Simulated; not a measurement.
## Collinear magnetic orders of 1 ML Ni on Cu(001), 1 substrate layers

Does 1 ML Ni on Cu(001), 1 substrate layers prefer parallel or opposed moments?

Calculated with an electronic-structure code; PBE; plane-wave spin-polarised DFT, collinear, PAW, relaxation of atoms; PAW set soft_1.

### Step 1. The structure

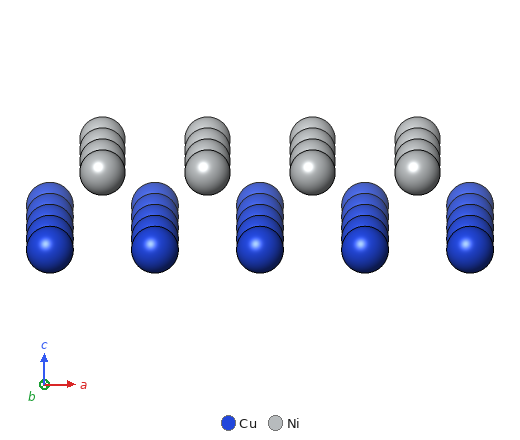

The cell as given, nearly edge on (copper blue, nickel light grey). 4×4×1 cells are drawn. Some periodic images of atoms are drawn too.

The cell holds 2 atoms: 1 Cu and 1 Ni. Its edges and angles: a = 2.556 Å, b = 2.556 Å, c = 15.753 Å, α = 90.0°, β = 90.0°, γ = 90.0°. pseudomorphic film on the measured substrate lattice, hard-sphere layer spacings, unrelaxed, 14 A of vacuum. Vacuum lies along c.

### Step 2. Coarse relaxation

The free atoms are relaxed at fixed cell.

The input, input.yaml:

```yaml
crystal:
  lattice:
    - [2.556191, 0.0, 0.0]
    - [0.0, 2.556191, 0.0]
    - [0.0, 0.0, 15.753211]
  atoms:
    - { symbol: Cu, position: [0.0, 0.0, 0.444354] }
    - { symbol: Ni, position: [0.5, 0.5, 0.555646], spin: 1.0 }
magnetization:
  spin_polarized: true
kpoints:
  mp_grid: { grid: [12, 12, 1] }
hamiltonian:
  xc: pbe
  pseudopotentials: { kind: paw, paw: { folder: soft_1 } }
scf:
  occupations: { method: fermi_dirac, width: 0.1 }
  lower_state_search: "off"
relax:
  adjacent_minimum: "off"
  f_tol: 0.05
  max_steps: 40
```

Command:

```sh
$ dft run input.yaml --threads 4 --pin off --max-ram 8192MiB --backend cpu --events-out ev --progress --plain --runs-dir out
```

Numbers of over 12 decimals in the logs are rounded to 6 here.

Log:

```text
Engine: dft, aarch64-unknown-linux-gnu
Pseudopotentials: kind: paw
Pseudopotential: Cu, paw, valence charge 19, recommended cutoff 420 eV (normal), soft_1/Cu.paw
Pseudopotential: Ni, paw, valence charge 18, recommended cutoff 420 eV (normal), soft_1/Ni.paw
Functional definition: PBE
  parameter kappa = 0.804
  parameter beta = 0.066725
  exchange = pbe_x(kappa = kappa, mu = beta*pi^2/3)
  correlation = pbe_c(beta = beta)
Crystal: 2 atoms, lattice volume = 102.933 Å³
Basis set: ecut = 420 eV, 2025 PW (Γ), exchange–correlation on 36×36×216 points (8 copies of the dense FFT grid, shifted against one another)
Bands: 23, of which v1, the nominal top of the filled ones, is band 19 counted from 1 (18 counted from 0)
Symmetry: 8 space group operations
Space group: P4mm (ITA 99), of the structure as read, at distance tolerance 4.7e-5 Å
Magnetic group: BNS 99.163 (UNI 823), of the structure as read, at distance tolerance 4.7e-5 Å
k-points: 28 of 144
Non-local potential: Cu, projectors of the file, l = 0: 3, l = 1: 2, l = 2: 3, l = 3: 1
Non-local potential: Ni, projectors of the file, l = 0: 3, l = 1: 2, l = 2: 3, l = 3: 1
PAW form: soft (Blöchl's): semilocal exchange-correlation on the pseudo side does not see the compensation charge
PAW one-centre angular grid: Cu, 590 points (default); XC on 64 Gauss nodes
PAW one-centre angular grid: Ni, 590 points (default); XC on 64 Gauss nodes
Initial density: superposition of atomic densities (neutral atoms: chi_scale 0, normalization atom)
Starting moments: Σ|m| = 1 μB on 1 of 2 sites
Initial wavefunctions: pseudopotential atomic-orbital guess
Functional: x = pbe(κ = 0.804, μ = 0.219515), c = pbe(β = 0.066725)
SCF iter   1: F=—  HF=-12468.595122 eV  |F-HF|=—  |Δ(HF+E_count)|=         —  Δρ=1.62e-1 (↑1.15e-1 ↓1.62e-1)  dr2=8.39e1  dr2_m=1.68e0  M=0.078 μB ∫|m|=0.102 μB  β_m=0.30  ethr=3.10e-3  ⟨swp⟩=7.0  Hψ=6438  notcnv=0
preconditioner: auto → LDOS  [metal: Δε(μ)=0.020 eV  Ē_g=7.441 eV  σ=0.100 eV  W_gap=0.05  n_scr=10 (ndim 8)  ℏωp=16.8 eV  f_vac=0.666  D(μ)=4.41/eV (n_scr^D=40)]
spin=Collinear: LDOS preconditioning applied to the charge; magnetization (m = ρ↑ − ρ↓) channel mixes plain (no charge-response kernel on spin).
SCF iter   2: F=—  HF=-12464.058759 eV  |F-HF|=—  |Δ(HF+E_count)|=    4.54e0  Δρ=5.63e-2 (↑4.13e-2 ↓5.63e-2)  dr2=1.62e1  dr2_m=3.12e-1  M=0.357 μB ∫|m|=0.403 μB  β_m=0.30  ethr=3.10e-3  ⟨swp⟩=3.4  Hψ=3196  notcnv=0  defer=2
SCF iter   3: F=—  HF=-12463.290339 eV  |F-HF|=—  |Δ(HF+E_count)|=   7.68e-1  Δρ=1.64e-2 (↑1.39e-2 ↓1.64e-2)  dr2=1.32e0  dr2_m=5.46e-3  M=0.538 μB ∫|m|=0.581 μB  β_m=0.30  ethr=3.10e-3  ⟨swp⟩=2.4  Hψ=2443  notcnv=0  defer=5
SCF iter   4: F=—  HF=-12463.253370 eV  |F-HF|=—  |Δ(HF+E_count)|=   3.70e-2  Δρ=1.00e-2 (↑8.84e-3 ↓1.00e-2)  dr2=4.32e-1  dr2_m=1.75e-3  M=0.516 μB ∫|m|=0.568 μB  β_m=0.30  ethr=3.10e-3  ⟨swp⟩=2.1  Hψ=1611  notcnv=0  defer=6
SCF iter   5: F=—  HF=-12463.288764 eV  |F-HF|=—  |Δ(HF+E_count)|=   3.54e-2  Δρ=8.75e-3 (↑3.77e-3 ↓8.75e-3)  dr2=1.36e-1  dr2_m=1.00e-2  M=0.582 μB ∫|m|=0.635 μB  β_m=1.00  ethr=1.17e-3  ⟨swp⟩=2.2  Hψ=1604  notcnv=0  defer=6
SCF iter   6: F=—  HF=-12463.303347 eV  |F-HF|=—  |Δ(HF+E_count)|=   1.46e-2  Δρ=4.12e-3 (↑3.18e-3 ↓4.12e-3)  dr2=6.18e-2  dr2_m=2.97e-4  M=0.579 μB ∫|m|=0.648 μB  β_m=1.00  ethr=3.68e-4  ⟨swp⟩=2.0  Hψ=1959  notcnv=0  defer=6
SCF iter   7: F=—  HF=-12463.323899 eV  |F-HF|=—  |Δ(HF+E_count)|=   2.06e-2  Δρ=6.20e-3 (↑1.79e-3 ↓6.20e-3)  dr2=5.97e-2  dr2_m=5.17e-3  M=0.526 μB ∫|m|=0.604 μB  β_m=0.30  ethr=1.67e-4  ⟨swp⟩=3.2  Hψ=2112  notcnv=0  defer=6
SCF iter   8: F=—  HF=-12463.322406 eV  |F-HF|=—  |Δ(HF+E_count)|=   1.49e-3  Δρ=1.51e-3 (↑3.23e-4 ↓1.51e-3)  dr2=2.84e-3  dr2_m=5.08e-4  M=0.545 μB ∫|m|=0.622 μB  β_m=1.00  ethr=1.61e-4  ⟨swp⟩=2.0  Hψ=1508  notcnv=0  defer=6
[...]
SCF iter  14: F=—  HF=-12463.324095 eV  |F-HF|=—  |Δ(HF+E_count)|=   3.91e-5  Δρ=1.50e-4 (↑5.69e-5 ↓1.50e-4)  dr2=1.00e-5  dr2_m=8.90e-6  M=0.557 μB ∫|m|=0.639 μB  β_m=1.00  ethr=6.02e-9  ⟨swp⟩=3.1  Hψ=3449  notcnv=0
SCF iter  15: F=—  HF=-12463.324113 eV  |F-HF|=—  |Δ(HF+E_count)|=   1.87e-5  Δρ=8.83e-5 (↑8.83e-5 ↓4.49e-5)  dr2=1.28e-5  dr2_m=1.23e-6  M=0.558 μB ∫|m|=0.640 μB  β_m=0.30  ethr=6.02e-9  ⟨swp⟩=3.3  Hψ=3564  notcnv=0
Mixer restart at iter 15: flushing history
spin-set hold released at iteration 15 (site moments' squared step at or under half its running peak, from the soft ceiling on): the magnetisation degrees of freedom join the quasi-Newton model from the next iteration; the mixer history was flushed
iter 16 did not close the SCF: its close was put off for a magnetic moment that had not settled (scf_convergence_deferred on its scf_iter line)
SCF iter  16: F=-12463.324156 eV  HF=-12463.324134 eV  |F-HF|=2.21e-5  |Δ(HF+E_count)|=   2.07e-5  Δρ=9.97e-5 (↑9.97e-5 ↓7.34e-5)  dr2=1.79e-6  dr2_m=6.92e-6  M=0.559 μB ∫|m|=0.641 μB  β_m=0.65  ethr=6.02e-9  ⟨swp⟩=2.5  Hψ=2987  notcnv=0
SCF iter  17: F=—  HF=-12463.324162 eV  |F-HF|=—  |Δ(HF+E_count)|=   2.77e-5  Δρ=1.55e-4 (↑1.38e-4 ↓1.55e-4)  dr2=2.48e-6  dr2_m=1.96e-5  M=0.561 μB ∫|m|=0.644 μB  β_m=0.82  ethr=4.84e-9  ⟨swp⟩=1.4  Hψ=4104  notcnv=0
SCF iter  18: F=—  HF=-12463.324179 eV  |F-HF|=—  |Δ(HF+E_count)|=   1.76e-5  Δρ=2.89e-4 (↑9.68e-5 ↓2.89e-4)  dr2=7.55e-5  dr2_m=1.49e-5  M=0.564 μB ∫|m|=0.647 μB  β_m=0.38  ethr=4.84e-9  ⟨swp⟩=4.0  Hψ=3991  notcnv=0  recentre
iter 19 did not close the SCF: its close was put off for a magnetic moment that had not settled (scf_convergence_deferred on its scf_iter line)
SCF iter  19: F=-12463.324165 eV  HF=-12463.324167 eV  |F-HF|=1.61e-6  |Δ(HF+E_count)|=   1.24e-5  Δρ=8.61e-5 (↑7.24e-5 ↓8.61e-5)  dr2=5.10e-6  dr2_m=3.61e-6  M=0.562 μB ∫|m|=0.646 μB  β_m=0.56  ethr=4.84e-9  ⟨swp⟩=1.9  Hψ=4331  notcnv=0
SCF iter  20: F=-12463.324172 eV  HF=-12463.324170 eV  |F-HF|=1.90e-6  |Δ(HF+E_count)|=   2.84e-6  Δρ=1.21e-5 (↑7.52e-6 ↓1.21e-5)  dr2=5.95e-7  dr2_m=3.06e-8  M=0.565 μB ∫|m|=0.649 μB  ethr=4.84e-9  ⟨swp⟩=1.7  Hψ=3974  notcnv=0
SCF 1 converged in 20 iterations: F = -12463.324172 eV  dr2 = 5.95e-7
[...]
relax step   1: F+E_penalty+E_count = -12463.32417162 eV  Δ(F+E_penalty+E_count) = +0.000e0 eV  max|allowed force component| = 3.413e-1 eV/Å  Δτ_max = 0.0000 Å  (20 SCF iters, dr2 threshold 6.25e-5 eV, accepted)
[...]
relax step   2: F+E_penalty+E_count = -12463.33246510 eV  Δ(F+E_penalty+E_count) = -8.293e-3 eV  max|allowed force component| = 2.236e-1 eV/Å  Δτ_max = 0.0146 Å  (8 SCF iters, dr2 threshold 7.28e-6 eV, accepted)
[...]
relax step   4: F+E_penalty+E_count = -12463.33811649 eV  Δ(F+E_penalty+E_count) = -6.037e-8 eV  max|allowed force component| = 1.668e-2 eV/Å  Δτ_max = 0.0000 Å  (5 SCF iters, accepted)
SCF converged after 5 iterations
Magnetization: 0.5406 μB (18.7703 up, 18.2297 down)
Absolute magnetization: 0.6227 μB (∫|ρ↑−ρ↓|, with the PAW one-centre terms)
Spin contamination: 0.0130 ħ² per cell (⟨S²⟩ above its minimum at these occupations)
Per-site moments (μB) at R_I (Å): [(0.023465, 1.015334), (0.548235, 1.015334)]
Free energy (F): -12463.338116 eV
Harris-Foulkes:  -12463.338116 eV  (|F-HF|=3.27e-9)
Internal energy: -12463.235505 eV  (E = F + TS)
E sigma→0 (E₀):  -12463.286811 eV
Entropy (-TS):   -0.102611 eV (-51.306 meV/atom)
Fermi energy:    0.079919 eV
--- Per-component energies (eV) ---
  E_band       = -1263.542787
  E_kinetic    = 598.612242
  E_local      = -39663.483051  (includes V_loc(G=0)·N_el)
  E_nonlocal   = 779.317791
  E_hartree    = 19302.441990
  E_xc         = -178.259687
  E_vxc        = -229.739014  (∫ρ·V_xc dr)
  E_paw        = -3478.631556  (= ΣΔE_a)
  E_vpaw       = -1353.135787  (= ΣTr[D̂ρ^β])
  E_aug_tail   = 0.002017  (compensation charges beyond the density's cutoff)
  E_ewald      = 10176.764748
  E_smearing   = -0.102611  (= −TS)
  E_closure    = 0.000000  (closes the sum)
  Σ components = -12463.338116   (vs F -12463.338116, Δ=0.00e0)
--- Forces (eV/Å), atoms counted from 1 ---
  atom   1  Cu     0.00000000     0.00000000    -0.01672388
  atom   2  Ni    -0.00000000     0.00000000     0.01663852
  max |Σ_I F_I| component: 8.54e-5 eV/Å
--- Relaxed structure (4 steps of the walk, 4 accepted, 0 SCFs on fresh bases) ---
  F+E_penalty+E_count = -12463.33811649 eV   max|allowed force component| = 1.668e-2 eV/Å
  atoms:
    - { symbol: Cu, position: [0, 0.0, 0.446970] }
    - { symbol: Ni, position: [0.500000, 0.500000, 0.553030] }
```

It took 13 s on 4 threads of Arm Neoverse V2, shared host; peak memory 0.43 GiB.

The steps of the relaxation:

```
step  energy less that of the first step (eV)  largest force component (eV/Å)
   1                                   0.0000                          0.3413
   2                                  -0.0083                          0.2236
   3                                  -0.0139                          0.0167
   4                                  -0.0139                          0.0167
```

The run keeps the 8 symmetry operations that it works with, so distortions that break them were not tested.

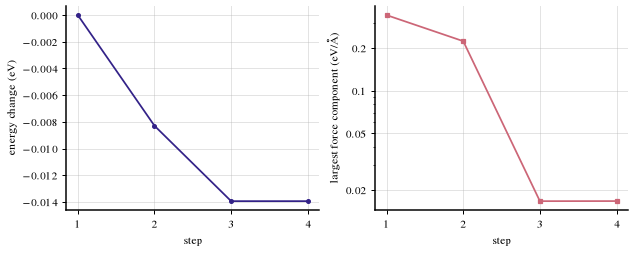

Energy and largest force along the relaxation.

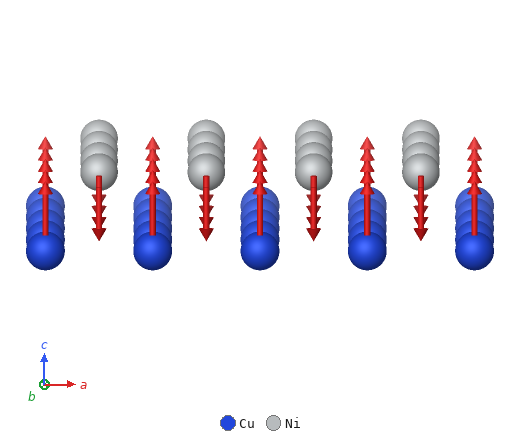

Displacements in the relaxation, exaggerated; the longest in the cell stands for 0.04 Å. 4×4×1 cells are drawn. Some periodic images of atoms are drawn too.

The atoms that moved most (Å):

```
atom     dx     dy      dz  length
 Cu1  0.000  0.000   0.041   0.041
 Ni2  0.000  0.000  -0.041   0.041
```

Final coordinates:

```cif
data_structure
_symmetry_space_group_name_H-M 'P 1'
_symmetry_Int_Tables_number 1
_cell_length_a 2.5562
_cell_length_b 2.5562
_cell_length_c 15.7532
_cell_angle_alpha 90.000
_cell_angle_beta 90.000
_cell_angle_gamma 90.000
_cell_volume 102.93
loop_
_atom_site_label
_atom_site_type_symbol
_atom_site_fract_x
_atom_site_fract_y
_atom_site_fract_z
_atom_site_occupancy
Cu1 Cu 0.00000 0.00000 0.44697 1
Ni2 Ni 0.50000 0.50000 0.55303 1
```

The relaxation ends 7.0 meV an atom lower, with a largest force component of 0.017 eV/Å.

### Step 3. Relaxing the structure

Starting from the last geometry, the atoms are relaxed further.

input.yaml, the sections that differ from step 2:

```yaml
crystal:
  lattice:
    - [2.556191, 0.0, 0.0]
    - [0.0, 2.556191, 0.0]
    - [0.0, 0.0, 15.753211]
  atoms:
    - { symbol: Cu, position: [0.0, 0.0, 0.44697015] }
    - { symbol: Ni, position: [0.5, 0.5, 0.55302985], spin: 1.0 }
kpoints:
  mp_grid: { grid: [18, 18, 1] }
relax:
  adjacent_minimum: "off"
  f_tol: 0.01
  max_steps: 60
# magnetization, hamiltonian, scf: as in step 2
```

Log:

```text
[...]
Crystal: 2 atoms, lattice volume = 102.933 Å³
Basis set: ecut = 420 eV, 2025 PW (Γ), exchange–correlation on 36×36×216 points (8 copies of the dense FFT grid, shifted against one another)
Bands: 23, of which v1, the nominal top of the filled ones, is band 19 counted from 1 (18 counted from 0)
Symmetry: 8 space group operations
[...]
k-points: 55 of 324
[...]
Starting moments: Σ|m| = 1 μB on 1 of 2 sites
[...]
SCF iter   1: F=—  HF=-12468.608238 eV  |F-HF|=—  |Δ(HF+E_count)|=         —  Δρ=1.61e-1 (↑1.13e-1 ↓1.61e-1)  dr2=8.04e1  dr2_m=1.67e0  M=0.083 μB ∫|m|=0.107 μB  β_m=0.30  ethr=3.10e-3  ⟨swp⟩=7.2  Hψ=12895  notcnv=0
[...]
SCF iter  13: F=—  HF=-12463.337660 eV  |F-HF|=—  |Δ(HF+E_count)|=   3.99e-5  Δρ=9.12e-5 (↑9.12e-5 ↓6.84e-5)  dr2=2.00e-6  dr2_m=5.68e-6  M=0.538 μB ∫|m|=0.609 μB  β_m=0.30  ethr=6.76e-9  ⟨swp⟩=4.5  Hψ=8613  notcnv=0
[...]
spin-set hold released at iteration 13 (site moments contracting): the magnetisation degrees of freedom join the quasi-Newton model from the next iteration; the mixer history was flushed
SCF iter  14: F=—  HF=-12463.337700 eV  |F-HF|=—  |Δ(HF+E_count)|=   4.02e-5  Δρ=1.54e-4 (↑1.23e-4 ↓1.54e-4)  dr2=9.06e-7  dr2_m=1.78e-5  M=0.539 μB ∫|m|=0.611 μB  β_m=0.65  ethr=5.40e-9  ⟨swp⟩=4.0  Hψ=7824  notcnv=0
[...]
SCF iter  19: F=-12463.337769 eV  HF=-12463.337768 eV  |F-HF|=8.54e-7  |Δ(HF+E_count)|=   1.23e-6  Δρ=1.47e-5 (↑1.47e-5 ↓1.30e-5)  dr2=7.11e-7  dr2_m=3.00e-8  M=0.549 μB ∫|m|=0.623 μB  ethr=2.45e-9  ⟨swp⟩=2.1  Hψ=8355  notcnv=0
SCF 1 converged in 19 iterations: F = -12463.337769 eV  dr2 = 7.11e-7
[...]
relax step   1: F+E_penalty+E_count = -12463.33776909 eV  Δ(F+E_penalty+E_count) = +0.000e0 eV  max|allowed force component| = 2.199e-2 eV/Å  Δτ_max = 0.0000 Å  (19 SCF iters, dr2 threshold 2.50e-6 eV, accepted)
[...]
relax step   2: F+E_penalty+E_count = -12463.33779752 eV  Δ(F+E_penalty+E_count) = -2.843e-5 eV  max|allowed force component| = 1.455e-2 eV/Å  Δτ_max = 0.0008 Å  (7 SCF iters, accepted)
[...]
relax step   3: F+E_penalty+E_count = -12463.33781947 eV  Δ(F+E_penalty+E_count) = -2.195e-5 eV  max|allowed force component| = 1.881e-4 eV/Å  Δτ_max = 0.0015 Å  (7 SCF iters, accepted)
SCF converged after 7 iterations
Magnetization: 0.5506 μB (18.7753 up, 18.2247 down)
Absolute magnetization: 0.6255 μB (∫|ρ↑−ρ↓|, with the PAW one-centre terms)
[...]
Per-site moments (μB) at R_I (Å): [(0.023853, 1.016598), (0.554043, 1.016598)]
Free energy (F): -12463.337819 eV
[...]
Internal energy: -12463.235405 eV  (E = F + TS)
E sigma→0 (E₀):  -12463.286612 eV
Entropy (-TS):   -0.102414 eV (-51.207 meV/atom)
Fermi energy:    0.073791 eV
[...]
--- Forces (eV/Å), atoms counted from 1 ---
  atom   1  Cu    -0.00000000     0.00000000    -0.00015732
  atom   2  Ni     0.00000000     0.00000000     0.00021883
  max |Σ_I F_I| component: 6.15e-5 eV/Å
--- Relaxed structure (3 steps of the walk, 3 accepted, 0 SCFs on fresh bases) ---
  F+E_penalty+E_count = -12463.33781947 eV   max|allowed force component| = 1.881e-4 eV/Å
  atoms:
    - { symbol: Cu, position: [0, 0.0, 0.446827] }
    - { symbol: Ni, position: [0.500000, 0.500000, 0.553173] }
```

Wall time 19 s (4 threads); peak memory 0.51 GiB.

Hardly anything moved in the relaxation; the energy changed by under 0.2 meV an atom.

### Step 4. Order 1, typed as ferro +

The first start has every moment pointing the same way.

input.yaml, the sections that differ from step 3:

```yaml
crystal:
  lattice:
    - [2.556191, 0.0, 0.0]
    - [0.0, 2.556191, 0.0]
    - [0.0, 0.0, 15.753211]
  atoms:
    - { symbol: Cu, position: [0.0, 0.0, 0.44682695] }
    - { symbol: Ni, position: [0.5, 0.5, 0.55317305], spin: 1.0 }
scf:
  occupations: { method: fermi_dirac, width: 0.1 }
checkpoint:
  write: ground.run
  compress: false
  write_wavefunctions: false
  write_every: 100000
# magnetization, kpoints, hamiltonian: as in step 3
# relax: removed
```

Log:

```text
[...]
Crystal: 2 atoms, lattice volume = 102.933 Å³
Basis set: ecut = 420 eV, 2025 PW (Γ)
Bands: 23, of which v1, the nominal top of the filled ones, is band 19 counted from 1 (18 counted from 0)
Symmetry: 8 space group operations
[...]
k-points: 55 of 324
[...]
Starting moments: Σ|m| = 1 μB on 1 of 2 sites
[...]
SCF iter   1: F=—  HF=-12462.947008 eV  |F-HF|=—  |Δ(HF+E_count)|=         —  Δρ=1.01e-1 (↑7.16e-2 ↓1.01e-1)  dr2=2.88e1  dr2_m=9.16e-1  M=0.396 μB ∫|m|=0.427 μB  β_m=0.30  ethr=3.10e-3  ⟨swp⟩=7.3  Hψ=12902  notcnv=0
[...]
SCF iter  15: F=-12463.337804 eV  HF=-12463.337804 eV  |F-HF|=3.64e-11  |Δ(HF+E_count)|=   9.05e-9  Δρ=1.11e-6 (↑5.59e-7 ↓1.11e-6)  dr2=7.28e-10  dr2_m=3.07e-10  M=0.551 μB ∫|m|=0.625 μB  ethr=9.50e-11  ⟨swp⟩=2.2  Hψ=5035  notcnv=0
SCF 1 converged in 15 iterations: F = -12463.337804 eV  dr2 = 7.28e-10
[...]
SCF converged after 15 iterations
Magnetization: 0.5506 μB (18.7753 up, 18.2247 down)
Absolute magnetization: 0.6255 μB (∫|ρ↑−ρ↓|, with the PAW one-centre terms)
[...]
Per-site moments (μB) at R_I (Å): [(0.023855, 1.016598), (0.554058, 1.016598)]
Free energy (F): -12463.337804 eV
[...]
Internal energy: -12463.235391 eV  (E = F + TS)
E sigma→0 (E₀):  -12463.286597 eV
Entropy (-TS):   -0.102413 eV (-51.207 meV/atom)
Fermi energy:    0.073775 eV
[...]
```

The job ended after 7.8 s (4 threads; peak memory 0.48 GiB).

Site moment by atom:

```
atom  site moment (μB)
 Cu1             0.024
 Ni2             0.554
```

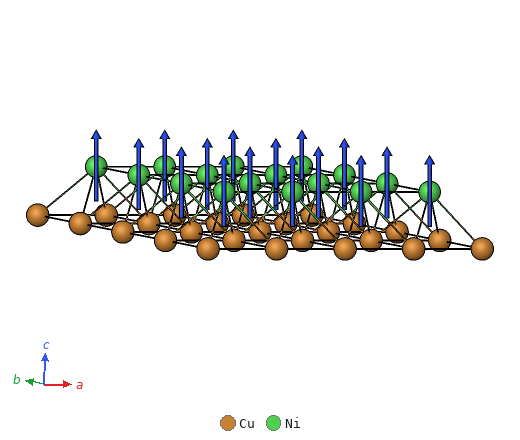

Site moment as arrows, the longest 0.554 μB. Up and down stand for the sign. Arrows give size and sign along the axis of quantisation, drawn up and down the page. 4×4×1 cells are drawn. Some periodic images of atoms are drawn too.

The run ends ferromagnetic, with moments up to 0.554 μB.

(Continued in part 2 of 2.)

[Logs and program files are shortened in this print: banners, set-up blocks, solver, clock and traceback lines can be left out without a mark of their own.]

[Logs are printed without paths, hosts, clocks, repeated set-up lines and the standing remarks that a program may print on its own settings, such as how far it seeks lower states.]

[Hosts, paths, dates, database ids (printed as entryN), source tags and the programs' standing remarks are cut or masked in the printed files.]

[Where a cell is said to come from a database of computed structures, the database is the Materials Project.]
